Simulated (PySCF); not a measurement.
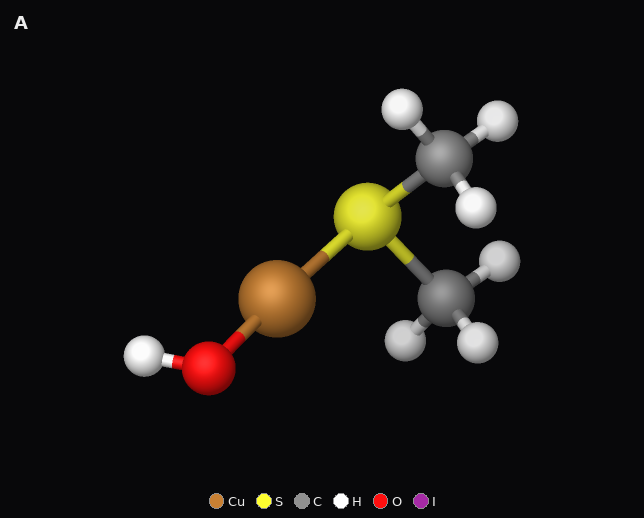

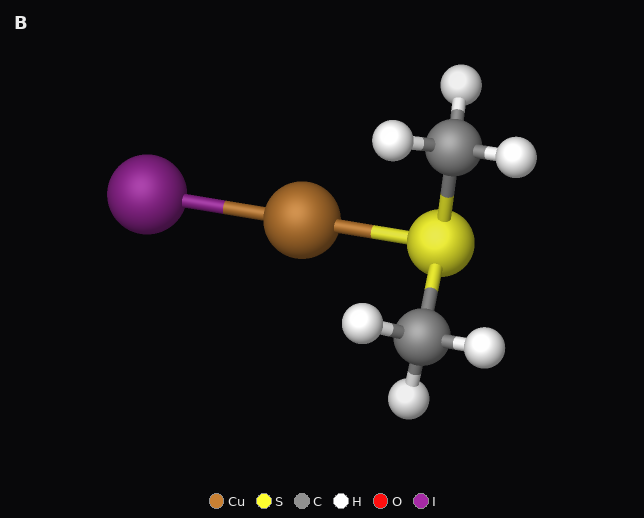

Two related species, optimised with PBE0-D3(BJ)/def2-SVP; properties computed with PySCF 2.14.0. Both: charge 0, singlet.

Question: Identify both.

Answer: A is Cu(SMe2)(OH), B is Cu(SMe2)I.

Compare them. With ωB97X-D/def2-SVPD: dipole moment (D), HOMO–LUMO gap (eV), HOMO energy (Kohn–Sham orbital) (eV), lowest vertical singlet excitation (eV), mean static polarisability (bohr³). With PBE0-D3(BJ)/def2-SVP: mean S–C length (Å), mean S–Cu length (Å).

```csv
quantity,A,B
dipole moment (D),6.96,8.65
HOMO–LUMO gap (eV),9.14,8.83
HOMO energy (Kohn–Sham orbital) (eV),−7.95,−7.92
lowest vertical singlet excitation (eV),4.76,4.92
mean static polarisability (bohr³),74.1,108.4
mean S–C length (Å),1.810,1.809
mean S–Cu length (Å),2.176,2.212
```

Each is one conformer, and no frequency run is at hand to confirm it as a minimum.

Wall times with 11 to 12 atoms in the input: PBE0-D3(BJ)/def2-SVP geometry optimisation (2 runs), 56 s to 3.5 min each; TDDFT wB97X-D/def2-SVPD (2 runs), 1.8 to 5.8 min each. They ran on one thread of Arm Neoverse V1 or Intel Xeon at 2.5 GHz. This isn't a like-for-like benchmark. The hosts were shared, so the times are rough.
